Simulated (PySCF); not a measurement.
## Run report: C₄H₆S₂, geometry relaxation

The run: geometry relaxation of C₄H₆S₂. Method and program: PBE0-D3(BJ)/def2-SVP geometry optimisation, gas phase (PySCF 2.14.0).

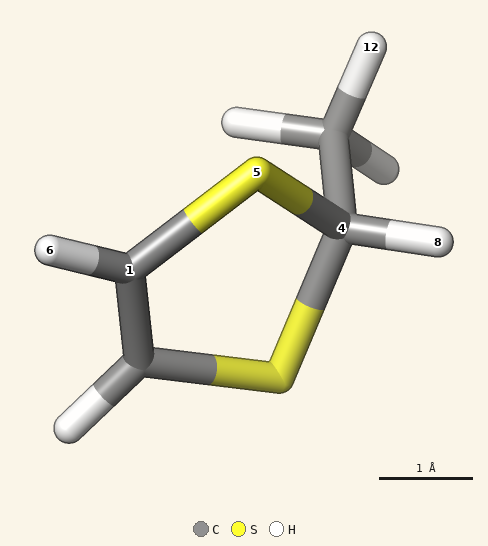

*The starting structure (stick view, seen at a tilt; atoms are numbered from 1 in the order of the input).*

Input file
```
{"job": {"xc": "PBE0", "basis": "def2-SVP", "d3": "d3bj", "grid": 1, "kind": "geom"}, "charge": 0, "multiplicity": 1}
C     -1.163902     0.100985    -0.555419
C     -0.350579    -0.915053    -0.813649
S      1.136523    -1.039813     0.101264
C      1.040006     0.647193     0.823475
S     -0.691520     1.245755     0.681594
H     -2.110181     0.280798    -1.030427
H     -0.529434    -1.693228    -1.531875
H      1.275819     0.566782     1.885204
C      1.992230     1.589435     0.113313
H      3.013685     1.224683     0.201023
H      1.734326     1.657324    -0.941627
H      1.929957     2.582444     0.553641
```

The first line tells a small driver script what to run in PySCF; the rest is the geometry in Å.

Launched with:
```bash
OMP_NUM_THREADS=1 python <driver script> task.json out
```

Output
```
step   0  E = -951.58206257  max force = 0.011766
step   1  E = -951.58390483  max force = 0.003269
step   2  E = -951.58397272  max force = 0.000358
step   3  E = -951.58398747  max force = 0.000362
optimisation converged
```

Trajectory as extended XYZ (Å, eV, eV/Å), 4 frames, from step=0 to step=3
```
12
Properties=species:S:1:pos:R:3:forces:R:3 step=0 energy=-25893.86683
C    -1.1639    0.1010   -0.5554    0.1257   0.5088   0.4081
C    -0.3506   -0.9151   -0.8136    0.6050  -0.0975   0.2479
S     1.1365   -1.0398    0.1013   -0.0260  -0.0797   0.2046
C     1.0400    0.6472    0.8235   -0.0054   0.1304  -0.5658
S    -0.6915    1.2458    0.6816   -0.0320  -0.0646   0.2112
H    -2.1102    0.2808   -1.0304   -0.5771   0.0216  -0.3615
H    -0.5294   -1.6932   -1.5319   -0.2151  -0.4371  -0.4800
H     1.2758    0.5668    1.8852    0.0309  -0.0571   0.3100
C     1.9922    1.5894    0.1133   -0.2825  -0.2784   0.2189
H     3.0137    1.2247    0.2010    0.4489  -0.1212   0.0247
H     1.7343    1.6573   -0.9416   -0.0807   0.0326  -0.3815
H     1.9300    2.5824    0.5536    0.0083   0.4421   0.1633
12
Properties=species:S:1:pos:R:3:forces:R:3 step=1 energy=-25893.91697
C    -1.1323    0.1415   -0.5278   -0.0863  -0.0316  -0.0268
C    -0.3163   -0.8876   -0.7954   -0.0557  -0.0815  -0.0337
S     1.0958   -1.0852    0.2244    0.0406   0.0570  -0.0209
C     1.0496    0.6405    0.8457   -0.0385  -0.0694   0.1681
S    -0.7025    1.1846    0.8140    0.0550   0.0331  -0.0223
H    -2.0694    0.3370   -1.0561    0.0679   0.0114   0.0136
H    -0.5031   -1.6378   -1.5686    0.0235   0.0639   0.0239
H     1.3433    0.5983    1.9065   -0.0109   0.0004  -0.0429
C     1.9536    1.5623    0.0585    0.0603   0.0555  -0.0304
H     2.9974    1.2121    0.1153   -0.0375   0.0021  -0.0151
H     1.6533    1.5947   -0.9992   -0.0087  -0.0095   0.0101
H     1.9040    2.5846    0.4679   -0.0095  -0.0313  -0.0235
12
Properties=species:S:1:pos:R:3:forces:R:3 step=2 energy=-25893.91881
C    -1.1340    0.1437   -0.5221   -0.0059  -0.0173  -0.0005
C    -0.3204   -0.8866   -0.7928   -0.0143  -0.0027  -0.0017
S     1.0995   -1.0831    0.2181   -0.0018  -0.0078   0.0002
C     1.0517    0.6363    0.8532    0.0004   0.0069  -0.0109
S    -0.6963    1.1892    0.8168   -0.0051   0.0001   0.0005
H    -2.0654    0.3484   -1.0542    0.0184   0.0074   0.0039
H    -0.5039   -1.6277   -1.5735    0.0087   0.0174   0.0049
H     1.3475    0.5918    1.9117    0.0007  -0.0013   0.0007
C     1.9527    1.5583    0.0576    0.0123   0.0088   0.0034
H     2.9960    1.2083    0.1065   -0.0086   0.0007  -0.0068
H     1.6425    1.5844   -0.9976   -0.0033  -0.0052   0.0135
H     1.9033    2.5820    0.4615   -0.0015  -0.0070  -0.0073
12
Properties=species:S:1:pos:R:3:forces:R:3 step=3 energy=-25893.91921
C    -1.1303    0.1522   -0.5150    0.0125  -0.0063   0.0101
C    -0.3195   -0.8791   -0.7902   -0.0017   0.0066   0.0134
S     1.0941   -1.0887    0.2278   -0.0043  -0.0020  -0.0063
C     1.0541    0.6317    0.8595    0.0061   0.0103  -0.0186
S    -0.6935    1.1846    0.8349   -0.0053  -0.0033  -0.0069
H    -2.0549    0.3690   -1.0527   -0.0067   0.0033  -0.0053
H    -0.4987   -1.6101   -1.5805   -0.0025  -0.0030  -0.0082
H     1.3591    0.5899    1.9151    0.0041  -0.0004   0.0102
C     1.9471    1.5502    0.0503   -0.0059  -0.0072   0.0106
H     2.9905    1.2003    0.0887    0.0037  -0.0013  -0.0020
H     1.6244    1.5692   -1.0010   -0.0015  -0.0004   0.0024
H     1.9007    2.5759    0.4481    0.0015   0.0036   0.0007
```

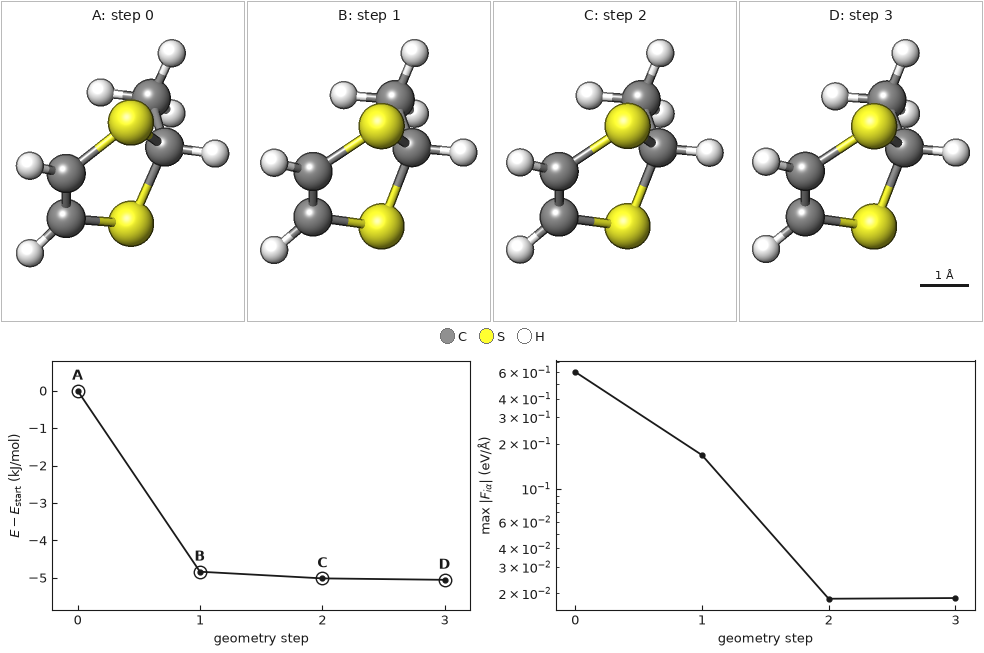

*Frames of the relaxation (ball-and-stick view, seen at an oblique angle) above the curves, on which the letters mark them (steps are counted from 0).*

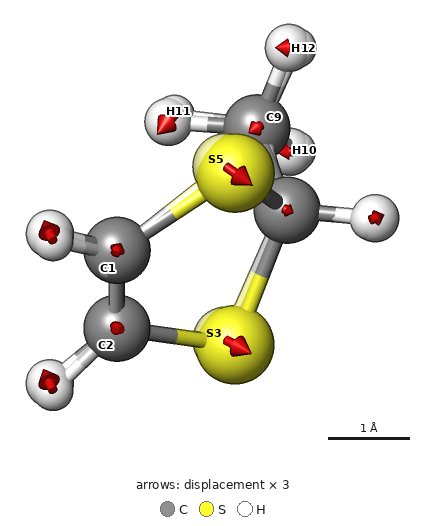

*Start (faint) and end (solid) with the displacements as red arrows, magnified 3 times (ball-and-stick view, seen at an oblique angle). The two geometries are laid on each other by the best rigid fit.*

The energy falls by 5.05 kJ/mol in 3 geometry steps. The largest force component goes from 0.6 to 0.019 eV/Å. The largest moves after the best rigid fit, 0.15 Å, are those of S3 and S5. Largest moves by element: S 0.15 Å, H 0.13 Å, C 0.07 Å. Among the contacts that change: C1–H6 1.074 → 1.091 Å, C1–C2 1.327 → 1.340 Å, C4–H8 1.091 → 1.100 Å, C4–S5 1.838 → 1.833 Å. Among the angles that change: S5–C1–H6 116.2° → 118.2°. (Atoms are counted from 1 in the order of the input.)

Summary

```json
{"quantity": "outcome", "value": "converged"}
{"quantity": "total energy", "value": "−951.583987 hartree"}
{"quantity": "dipole moment", "value": "0.85 D"}
{"quantity": "point group", "value": "Cs"}
{"quantity": "hardware", "value": "1 CPU thread, shared host"}
{"quantity": "wall time", "value": "22 s"}
{"quantity": "peak memory", "value": "0.59 GiB"}
```

Hardware used: one thread of Arm Neoverse V2. The machine was shared with other jobs.
